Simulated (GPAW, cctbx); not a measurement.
# How far are the atoms of Mg2Ge2Bi from free atoms?

Question: by how much does bonding change the X-ray structure factors of Mg2Ge2Bi, how firmly does DFT give the change, and what does a routine refinement make of it?

The start was made by putting kin elements into a known structure type; the compound need not exist, or be stable, in this form. All numbers below are calculated.

### 1. Find the equilibrium geometry

The density hangs on the geometry, so cell and atoms are relaxed first, with the symmetry held. The cutoff is set higher than for the density because stress converges slowly with plane waves.

Settings: GPAW 26.7.0, PBE, 570 eV, 5×5×5 k-points, Fermi–Dirac width 0.1 eV, BFGS to 0.03 eV/Å.

```text
cell
1.0
     4.556000000    0.000000000    0.000000000
     0.000000000    4.556000000    0.000000000
    -2.278000000   -2.278000000    5.413000000
Bi Ge Mg
1 2 2
Direct
0.000000000 0.000000000 0.000000000
0.626700000 0.626700000 0.253400000
0.373300000 0.373300000 0.746600000
0.750000000 0.250000000 0.500000000
0.250000000 0.750000000 0.500000000
```

```console
$ OMP_NUM_THREADS=1 mpirun -n 4 gpaw python run.py > gpaw.log
```

```text
BFGS:    0      -16.483384        2.004934
BFGS:    1      -16.602675        1.849850
BFGS:    2      -16.935857        0.264118
BFGS:    3      -16.938379        0.163607
...
BFGS:    6      -16.944807        0.124858
BFGS:    7      -16.946501        0.074962
BFGS:    8      -16.946807        0.024467
cell  4.6318 4.6318 6.3400  111.43 111.43 90.00
volume 116.461 A^3, largest force 0.024 eV/A, largest stress 0.10 GPa
```

After 8 steps the volume has changed by +3.7 % and the energy by -0.463 eV; the largest stress left is 0.10 GPa. It took 99 s on 4 cores of Intel(R) Xeon(R) Platinum 8488C (Sapphire Rapids) (shared host), peak memory 1.2 GiB.

Relaxed structure: I4/mmm (no. 139), a = 4.6318 Å, b = 4.6318 Å, c = 10.8570 Å, α = 90.00°, β = 90.00°, γ = 90.00°.

| atom | mult. | x | y | z |
| --- | --- | --- | --- | --- |
| Bi1 | 2 | 0 | 0 | 0 |
| Ge1 | 4 | 1/2 | 1/2 | 0.1110 |
| Mg1 | 4 | 1/2 | 0 | 1/4 |

### 2. Density and charge transfer

X-rays see the whole electron density, so the PAW density is rebuilt with its core regions. Subtracting spherical free atoms from the same code cancels the cores and leaves the deformation density Δρ, the part due to bonding.

Settings: PBE, 450 eV, 6×6×6 k-points, Fermi–Dirac width 0.1 eV; primitive cell of 5 atoms.

```console
$ OMP_NUM_THREADS=1 mpirun -n 4 gpaw python run.py > gpaw.log
```

```text
|iter:   1|       0s |  -17.099104 | -0.07 |       |
|iter:   2|       1s |  -17.023064 | -2.17 | -1.31 |
|iter:   3|       2s |  -16.814979 | -2.01 | -1.36 |
...
|iter:   8|       7s |  -16.817820c| -6.31 | -3.97 |
|iter:   9|       8s |  -16.817822c| -7.06 | -4.55c|
|iter:  10|       8s |  -16.817822c| -7.81c| -5.19c|
```

```text
gpts.py:43: UserWarning: Initial realspace grid (24,24,32) inconsistent with symmetries.
gpts.py:43: UserWarning: Initial realspace grid (24,24,32) inconsistent with symmetries.
gpts.py:43: UserWarning: Initial realspace grid (24,24,32) inconsistent with symmetries.
gpts.py:43: UserWarning: Initial realspace grid (24,24,32) inconsistent with symmetries.
gpts.py:70: UserWarning: Using symmetrized grid: (32,32,32).
gpts.py:70: UserWarning: Using symmetrized grid: (32,32,32).
gpts.py:70: UserWarning: Using symmetrized grid: (32,32,32).
gpts.py:70: UserWarning: Using symmetrized grid: (32,32,32).
grid (64, 64, 64)  electrons 171.000  moved by bonding 0.773 e
deformation density beyond 0.5 A of the nuclei: max 0.130, min -0.048 e/A^3
atom        x       y       z   Voronoi charge  moment
Bi1    0.0000  0.0000  0.0000      0.139       0.00
Ge2    0.6110  0.6110  0.2221     -0.219       0.00
Ge3    0.3890  0.3890  0.7779     -0.219       0.00
Mg4    0.7500  0.2500  0.5000      0.150       0.00
Mg5    0.2500  0.7500  0.5000      0.150       0.00
mean inner potential of superposed free atoms 15.640 V
total magnetic moment 0.000 muB
```

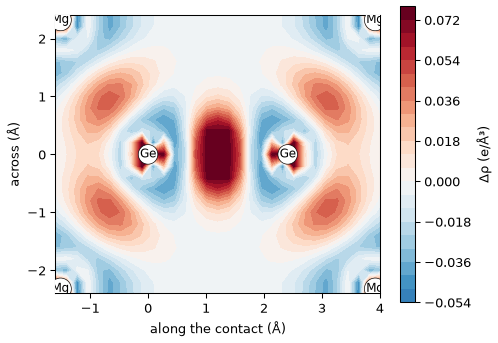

Deformation density in a plane through the shortest contact of the Ge atom at the origin; red gains electrons, blue loses them.

Ge gains most (-0.22 e) and Mg loses most (+0.15 e), which isn't the order of electronegativity: valence and coordination count too, and Voronoi cells cut space at the midplane whatever the atoms' sizes. Such charges fall far short of formal ones, since overlapping free atoms already put density on their neighbours. Along the shortest contact from the Ge atom at the map's origin, Ge–Ge at 2.41 Å, Δρ is +0.13 e/Å³ at the midpoint: a bond charge, the mark of covalency. At the midpoints of other shortest contacts it is +0.04 (Ge–Mg, 2.76 Å) and 0.00 (Mg–Mg, 3.27 Å) e/Å³. Point values carry grid noise of about 0.01 e/Å³. The run needed 10 iterations, 18 s.

### 3. Structure factors

The Fourier components of Δρ, added to those of the free atoms, give the static X-ray structure factors; the Mott–Bethe relation turns them into the Fourier components V of the potential that fast electrons feel.

```text
static structure factors of the conventional cell: F in electrons, V (Mott-Bethe) in volts
   h  k  l      d  |F| table  |F| free   |F| DFT   change   |V| free  |V| DFT  change %
   0  0  2  5.4285   136.350   136.103   136.144    0.041     2.457    2.433     -1.0
   1  0  1  4.2603    65.733    65.591    65.169   -0.422     0.828    0.979     18.2
   1  1  0  3.2752   219.989   219.947   220.485    0.537     5.499    5.386     -2.1
   1  0  3  2.8517   197.340   197.312   197.462    0.150     5.207    5.183     -0.5
   1  1  2  2.8043   198.604   198.554   198.212   -0.342     5.847    5.900      0.9
   0  0  4  2.7142    80.643    80.517    79.920   -0.597     1.925    2.012      4.5
   2  0  0  2.3159   271.845   271.667   271.160   -0.508     7.423    7.477      0.7
   2  0  2  2.1302   118.703   118.721   118.904    0.183     1.930    1.914     -0.8
   1  1  4  2.0899    10.450    10.659    10.999    0.340     1.105    1.135      2.6
   2  1  1  2.0347    59.668    59.785    59.906    0.122     0.662    0.652     -1.5
   1  0  5  1.9661   220.737   220.496   219.836   -0.660     5.011    5.062      1.0
   0  0  6  1.8095    51.335    51.563    52.141    0.578     0.138    0.101    -27.0
   2  1  3  1.7978   173.721   173.557   173.331   -0.227     3.580    3.595      0.4
   2  0  4  1.7618    72.646    72.806    73.196    0.391     1.282    1.258     -1.9
```

The largest X-ray change is -0.66 e on 105, 0.3 % of |F|. For electrons V goes as (Z − F)/g², so a change of F counts against Z − F, which is small at low angle and wherever the atoms' terms cancel: |V| of 006 moves by -27.0 % (0.14 to 0.10 V) against +1.1 % in |F|. The last three rows still change by up to 0.58 e; the table stops while the angles are still low. The tabulated Hartree–Fock atoms differ from the free DFT atoms by up to 0.25 e, so the choice of reference atom matters too.

### 4. The functional ladder

The same geometry is run with other functionals, to see whether the bonding signal is larger than the spread between approximations. Free atoms are LDA for LDA and PBE otherwise. Any other changed setting is in the row's label.

| run | ΔF 105 (e) | ΔF 004 (e) | ΔF 006 (e) | q(Ge) (e) | moved (e) | time |
| --- | --- | --- | --- | --- | --- | --- |
| PBE | -0.660 | -0.597 | +0.578 | -0.219 | 0.773 | 18 s |
| LDA | -0.656 | -0.589 | +0.559 | -0.214 | 0.751 | 20 s |
| RPBE | -0.664 | -0.605 | +0.571 | -0.225 | 0.815 | 23 s |

At the base's settings ΔF(105) spans -0.664 to -0.656 e, a spread of 1 % of the PBE value; over the three listed reflections the spread is at most 3 %, so sign and size hold across the functionals. Times are from shared hosts.

### 5. Refining ordinary atoms against data with bonding

Routine crystallography fits spherical atoms. To see the bias, intensities are simulated from tabulated atoms plus the DFT change ΔF, so that bonding alone can misfit (3916 reflections of the full sphere, merged to the counts below, to 0.5 Å, 1.5 % proportional noise plus counting noise, assumed isotropic U as listed, Δρ smeared by the mean U) and refined with cctbx over different ranges.

```
                    range  data      R1  GooF  U Bi1 (true 0.0023)  U Ge1 (true 0.0033)  U Mg1 (true 0.0045)  largest shift (Å)  Δρ max, min (e/Å³)
                 all data   327  0.0029  0.98               0.0023               0.0033               0.0045             0.0001         0.35, -0.34
 low resolution, d > 0.84    82  0.0027  0.89               0.0023               0.0033               0.0047             0.0002         0.27, -0.12
     high order, d < 0.75   217  0.0030  1.01               0.0023               0.0033               0.0045             0.0001         0.27, -0.23
occupancies free, d > 0.7   133  0.0027  0.94               0.0023               0.0033               0.0043             0.0002         0.22, -0.16
```

With all data GooF is 0.98, so at this noise the bonding hardly shows; the top residual peak lies 1.64 Å from Bi and 2.03 Å from Ge. No U is off by more than 3 s.u. at low resolution. With Bi1 held at 1 and the scale free, the other occupancies refine to Ge1 1.000(0.001) and Mg1 0.995(0.003), within three s.u. of full.

### 6. Answer

Bonding moves 0.77 e in the primitive cell of Mg2Ge2Bi and changes the structure factors of the conventional cell in the table above by at most 0.66 e (105, 0.3 %), and among reflections above 2 % of the strongest by up to 3.2 % (114). The shortest bond, Ge–Ge, has Δρ = +0.13 e/Å³ at its midpoint, a covalent bond charge. At the base's settings ΔF(105) spans -0.664 to -0.656 e, a spread of 1 % of the PBE value; over the three listed reflections the spread is at most 3 %, so sign and size hold across the functionals. With all data GooF is 0.98, so at this noise the bonding hardly shows. Limits: static density, frozen cores, no spin–orbit coupling.

[Outputs are excerpts: Python notices, other lines and further rows are left out; steps that failed or that the build refused (PBEsol, TPSS) are not shown.]

[Logs are printed without paths, hosts, clocks, repeated set-up lines and the standing remarks that a program may print on its own settings, such as how far it seeks lower states.]
